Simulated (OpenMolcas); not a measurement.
# doublet PH+: levels of theory compared

We compute a comparison of 3 runs (UHF/pcseg-0, UM06-2X/pcseg-0, ROMP2/pcseg-0) of doublet PH+. 

Program for the calculation: OpenMolcas 26.06.

1 further run of the same task is left out (set aside as unsound or not needed).

### 1 The molecule

PH+ has 2 atoms, charge +1, and is taken as a doublet. SMILES of the parent species: `[PH]`. The coordinates come from a PBE0-D4/def2-TZVP relaxation. That shape belongs to the parent species and isn't relaxed for this state.

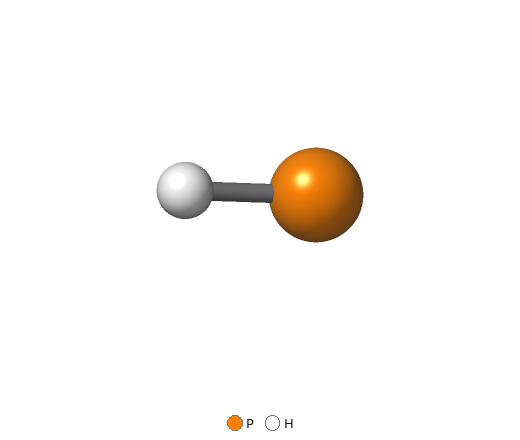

Viewed from a chosen angle; phosphorus orange, hydrogen white.

### 2 The energy at UHF/pcseg-0 (run 1)

Contents of test.input:

```
&gateway
baslib=$CurrDir
coord
2
angstrom
P        0.000000       0.000000      -0.014610
H        0.000000       0.000000       1.413680
basis=pcseg-0
group=NoSym
&seward
&scf
uhf
charge=1
spin=2
thresholds=1e-10 1e-07 1e-07 1e-05
prorbitals=1 1
```

The basis set pcseg-0 is read from a file made from the Basis Set Exchange's data (not shown).

Started as:

```sh
$ export MOLCAS_MEM=1860
$ pymolcas test.input > test.log
```

Output:

```text
--- Start Module: gateway ---
[...]
--- Stop Module: gateway /rc=_RC_ALL_IS_WELL_ ---
--- Start Module: seward ---
[...]
      Basis functions           15
--- Stop Module: seward /rc=_RC_ALL_IS_WELL_ ---
[...]
--- Start Module: scf ---
[...]
       Convergence after  21 Iterations
[...]
::    Total SCF energy                               -340.4782158758
[...]
      Total spin, S                                     0.5014199502
[...]
      Total electronic charge=   15.000000
      Total            charge=    1.000000
[...]
      Dipole Moment (debye):
      Origin of the operator (angstrom)=    0.0000    0.0000    0.0304
                   X=  1.9034E-16               Y= -1.5399E-15               Z=  1.6322E+00           Total=  1.6322E+00
      Center of Charge (angstrom)
[...]
--- Stop Module: scf /rc=_RC_ALL_IS_WELL_ ---
[...]
```

It took 5.4 s on 1 thread of AMD EPYC, shared host; peak memory 0.37 GiB.

### 3 The energy at UM06-2X/pcseg-0 (run 2)

Contents of test.inp:

```
&GATEWAY
BasLib=$CurrDir
Coord
2
angstrom
P        0.000000       0.000000      -0.014610
H        0.000000       0.000000       1.413680
Basis=pcseg-0
Group=NoSym
&SEWARD
GridInput
Grid=UltraFine
End of Grid
&SCF
UHF
Charge=1
Spin=2
KSDFT=M062X
Thresholds=1e-10 1e-07 1e-07 1e-05
PrOrbitals=1 1
```

The basis set pcseg-0 is read from a file made from the Basis Set Exchange's data (not shown).

Started as:

```sh
$ export MOLCAS_MEM=1860
$ pymolcas test.inp > test.log
```

Output:

```text
--- Start Module: gateway ---
[...]
--- Stop Module: gateway /rc=_RC_ALL_IS_WELL_ ---
--- Start Module: seward ---
[...]
      Basis functions           15
--- Stop Module: seward /rc=_RC_ALL_IS_WELL_ ---
[...]
--- Start Module: scf ---
[...]
       Convergence after  20 Iterations
[...]
::    Total KS-DFT energy                            -341.0627263587
[...]
      Total spin, S                                     0.5005938913
[...]
      Total electronic charge=   15.000000
      Total            charge=    1.000000
[...]
      Dipole Moment (debye):
      Origin of the operator (angstrom)=    0.0000    0.0000    0.0304
                   X= -6.5652E-17               Y= -2.8486E-15               Z=  1.5411E+00           Total=  1.5411E+00
      Center of Charge (angstrom)
[...]
--- Stop Module: scf /rc=_RC_ALL_IS_WELL_ ---
[...]
```

It took 17 s on 1 thread of AMD EPYC, shared host; peak memory 0.37 GiB.

### 4 A single-point energy at ROMP2/pcseg-0 (run 3)

Contents of test.input:

```
>>> EXPORT MOLCAS_PRINT=2

&GATEWAY
 BasLib=$CurrDir
 Coord
 2
 angstrom
 P        0.000000       0.000000      -0.014610
 H        0.000000       0.000000       1.413680
 Basis=pcseg-0
 Group=NoSym

&SEWARD

&SCF
 UHF
 Charge=1
 Spin=2
 Thresholds=1e-10 1e-07 1e-07 1e-05
 PrOrbitals=1 1

&RASSCF
 FileOrb=$Project.UnaOrb
 Spin=2
 Nactel=1 0 0
 Inactive=7
 Ras2=1
 OutOrbitals=Canonical
 OrbListing=Nothing

&CASPT2
 IPEA=0.0
 Frozen=5
```

The basis set pcseg-0 is read from a file made from the Basis Set Exchange's data (not shown).

Started as:

```sh
$ export MOLCAS_MEM=1860
$ pymolcas test.input > test.log
```

Output:

```text
--- Start Module: gateway ---
[...]
--- Stop Module: gateway /rc=_RC_ALL_IS_WELL_ ---
[...]
      Basis functions           15
[...]
       Convergence after  21 Iterations
[...]
::    Total SCF energy                               -340.4782158758
[...]
      Total spin, S                                     0.5014199502
[...]
--- Start Module: rasscf ---
[...]
      Number of active orbitals                  1
[...]
      Spin quantum number                      0.5
[...]
      Active orbitals                            1
[...]
      Number of CSFs                             1
[...]
      Number of root(s) required                 1
[...]
      Convergence after  5 iterations
[...]
      printout of CI-coefficients larger than  0.05 for root  1
      energy=    -340.477530
      conf/sym  1     Coeff  Weight
             1  u   1.00000 1.00000
      Natural orbitals and occupation numbers for root  1
      sym 1:   1.000000
      ************************************************************************************************************************
      *                                                    Final results                                                     *
[...]
::    RASSCF root number  1 Total energy:   -340.47752983
[...]
      Total electronic charge=   15.000000
      Total            charge=    1.000000
[...]
      Dipole Moment (debye):
      Origin of the operator (angstrom)=    0.0000    0.0000    0.0304
                   X= -9.1275E-14               Y= -3.8910E-13               Z=  1.6242E+00           Total=  1.6242E+00
      Center of Charge (angstrom)
[...]
--- Stop Module: rasscf /rc=_RC_ALL_IS_WELL_ ---
[...]
--- Start Module: caspt2 ---
[...]
      E2 (Variational):          -0.0337351549
      Total energy:            -340.5112649860
[...]
      Reference weight:           0.98231
[...]
::    CASPT2 Root  1     Total energy:   -340.51126499
[...]
```

It took 6.9 s on 1 thread of AMD EPYC, shared host; peak memory 0.37 GiB.

### 5 All runs side by side

```csv
run,level,integration grid,frozen core orbitals,energy (Eh),HOMO energy (eV),LUMO energy (eV),⟨S²⟩,wall time
1,UHF/pcseg-0,–,–,-340.478216,-19.26,-9.34,0.753,5.4 s
2,UM06-2X/pcseg-0,UltraFine,–,-341.062726,-17.06,-12.25,0.751,17 s
3,ROMP2/pcseg-0,–,5,-340.511265,–,–,–,6.9 s
```

### 6 What came out

| quantity | value |
| --- | --- |
| run 3: total energy | -340.51126 Eh |

All runs together took 30 s, the longest 17 s.
